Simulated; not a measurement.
WH$_{2}$OCl$_{5}$F: several calculations on one system

**1. Relaxation**

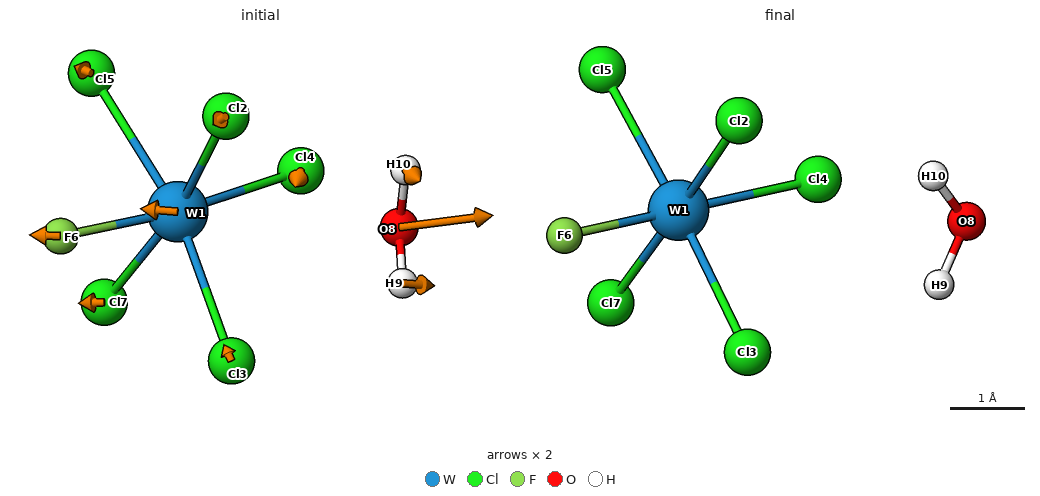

The structure of WH2OCl5F before (left) and after (right) a relaxation, at one scale. The orange arrows give the displacements, 2 times their true length.

Style: ball-and-stick. Shown at a tilt.

The run was meant to prepare an end point of a later path (reaction) calculation, from a guessed geometry; whether the relaxed structure still is that end point isn't judged here.

Computed with RKS PBE/def2-SVP.

The input:
```yaml
crystal:
  periodic: [false, false, false]
  atoms:
    - { symbol: W, position_ang: [-0.115422, -0.054951, -0.117378] }
    - { symbol: Cl, position_ang: [-0.115849, -0.197831, 2.253124] }
    - { symbol: Cl, position_ang: [2.17299, -0.403383, -0.349977] }
    - { symbol: Cl, position_ang: [-0.310873, 2.209456, -0.368534] }
    - { symbol: Cl, position_ang: [-2.449504, -0.165512, -0.015261] }
    - { symbol: F, position_ang: [-0.240869, -1.942159, -0.083024] }
    - { symbol: Cl, position_ang: [-0.266823, -0.263449, -2.434739] }
    - { symbol: O, position_ang: [1.842535, 1.861092, 1.451638] }
    - { symbol: H, position_ang: [2.698686, 1.394957, 1.50356] }
    - { symbol: H, position_ang: [1.49893, 1.798181, 2.377592] }
basis:
  gaussian: { orbitals: def2-SVP }
hamiltonian:
  xc: pbe
relax:
  f_tol: 0.03
  max_steps: 50
output:
  orbitals: {}
```

Command:
```bash
dft run input.yaml --threads 4 --pin off --max-ram 5120MiB --backend cpu --events-out ev --progress --plain --runs-dir out
```

Describe what moved and what it gained.

Answer. The atom that moves furthest after the best rigid fit is O8 (0.68 Å). Largest moves by element: O 0.68 Å, H 0.27 Å, W 0.27 Å, F 0.22 Å, Cl 0.22 Å. Near-neighbour distances that change, for instance: W1–O8 3.157 → 4.092 Å, W1–Cl2 2.375 → 2.337 Å, W1–Cl5 2.339 → 2.315 Å, W1–Cl7 2.332 → 2.313 Å. Among the angles between lasting bonds that change: Cl3–W1–Cl4 102.8° → 91.5°, Cl4–W1–F6 169.8° → 179.1°, Cl2–W1–Cl4 99.7° → 91.4°. After 9 accepted moves (10 points after the start) the energy has fallen by 37.5 kJ/mol. Largest force component: 0.8 eV/Å at the start, 0.028 eV/Å at the end. The line search rejected the trial step at point 8 of the run, counted from 0. Cost: 43 s on 4 threads of Arm Neoverse V2, with other jobs on the host, peak memory 0.28 GiB.

Limits of the set-up: the start holds two separate molecules, 2.6 Å apart at their closest, whose relative position is a soft coordinate and is computed without a dispersion correction.

**2. Relaxation**

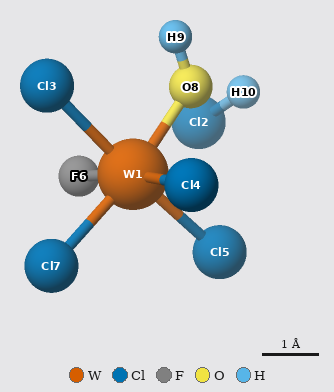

Starting structure of WH₂OCl₅F. The picture is a ball-and-stick view, seen from a free direction.

The run was meant to prepare an end point of a later path (reaction) calculation, from a guessed geometry; whether the relaxed structure still is that end point isn't judged here.

Theory: RKS PBE/def2-SVP.

Input file:
```yaml
crystal:
  periodic: [false, false, false]
  atoms:
    - { symbol: W, position_ang: [0.301881, 0.38269, -0.341048] }
    - { symbol: Cl, position_ang: [-0.055074, -0.634558, 3.109448] }
    - { symbol: Cl, position_ang: [2.519779, 0.047375, -1.086273] }
    - { symbol: Cl, position_ang: [0.148136, 2.443449, -1.41525] }
    - { symbol: Cl, position_ang: [-1.777623, 0.683709, 0.584338] }
    - { symbol: F, position_ang: [0.322139, -1.368001, 0.334014] }
    - { symbol: Cl, position_ang: [-0.402198, -0.570407, -2.334364] }
    - { symbol: O, position_ang: [1.196891, 1.225716, 1.138107] }
    - { symbol: H, position_ang: [2.164722, 1.372904, 1.156354] }
    - { symbol: H, position_ang: [0.295147, 0.653524, 3.071674] }
basis:
  gaussian: { orbitals: def2-SVP }
hamiltonian:
  xc: pbe
relax:
  f_tol: 0.03
  max_steps: 50
output:
  orbitals: {}
```

Run as
```bash
dft run input.yaml --threads 4 --pin off --max-ram 5120MiB --backend cpu --events-out ev --progress --plain --runs-dir out
```

> Where does the relaxation end?

The largest move after the best rigid fit is that of Cl2, 1.62 Å. Largest moves by element: Cl 1.62 Å, F 0.64 Å, H 0.62 Å, O 0.57 Å, W 0.20 Å. Among the contacts that change: Cl2–H10 1.335 → 1.311 Å, W1–Cl4 2.329 → 2.311 Å, W1–Cl3 2.364 → 2.351 Å, W1–F6 1.876 → 1.888 Å. Bond angles that change, for instance: F6–W1–O8 97.3° → 90.8°, Cl4–W1–F6 172.8° → 176.2°, Cl5–W1–O8 93.1° → 90.0°. Over 20 accepted moves (23 points after the start) the energy falls by 0.311 eV. Largest force component: 1 eV/Å at the start, 0.028 eV/Å at the end. The line search rejected the trial steps at points 6, 10, 14 of the run, counted from 0.

The structure at the end:

```xyz
10

W     0.3544    0.2656   -0.4932
Cl   -0.4355    0.7266    3.8960
Cl    2.5371    0.3738   -1.3591
Cl   -0.0467    2.5001   -0.9263
Cl   -1.6523    0.0827    0.6075
F     0.5817   -1.5866   -0.2076
Cl   -0.3994   -0.2780   -2.6072
O     1.2299    0.6554    1.1693
H     2.1942    0.7687    1.2906
H     0.3505    0.7282    2.8469
```

After the run, drawn alike:

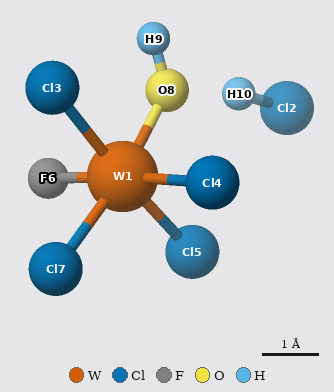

Limits of the set-up: the start holds two separate molecules, 2.2 Å apart at their closest, whose relative position is a soft coordinate and is computed without a dispersion correction.

**3. Path**

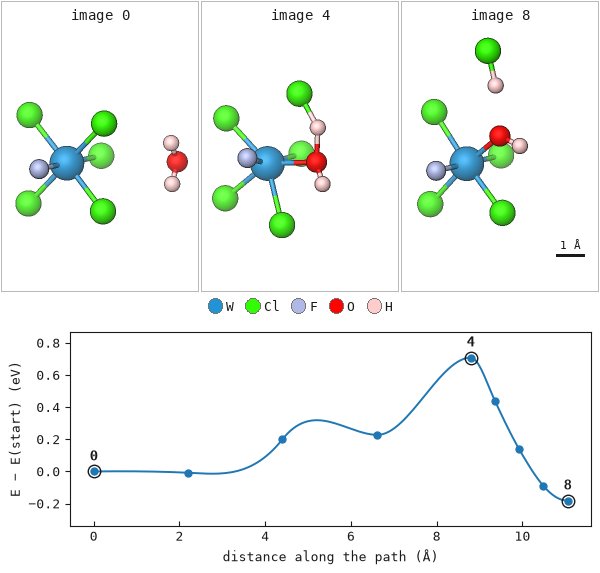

NEB run on WH2OCl5F, made up at the start of WCl₅F and H$_{2}$O. Images are numbered from 0 (start) to 8 (end). Style: ball-and-stick. Shown face on.

All numbers below come from an electronic-structure code, RKS PBE/def2-SVP. Run with 7 movable images; climbing image; force threshold 0.05 eV/Å; iteration limit 60; starting path through a guess of the saddle point.

Q: Describe the mechanism and the energy profile.

A: Forward barrier 0.71 eV, backward barrier 0.89 eV, with image 4 at the top; the reaction energy is −0.18 eV. Breaking: H–O (0.98 → 1.90 Å), Cl–W (2.34 → 4.48 Å). Forming: Cl–H (2.74 → 1.31 Å), O–W (4.09 → 1.92 Å). The band converged in 42 iterations, with a climbing image at the top.

Limits of the set-up: the start holds two separate molecules, 2.7 Å apart at their closest, whose relative position is a soft coordinate and is computed without a dispersion correction.

The run took 13 min on 4 threads of Arm Neoverse V2, on a shared host, peak memory 0.32 GiB.
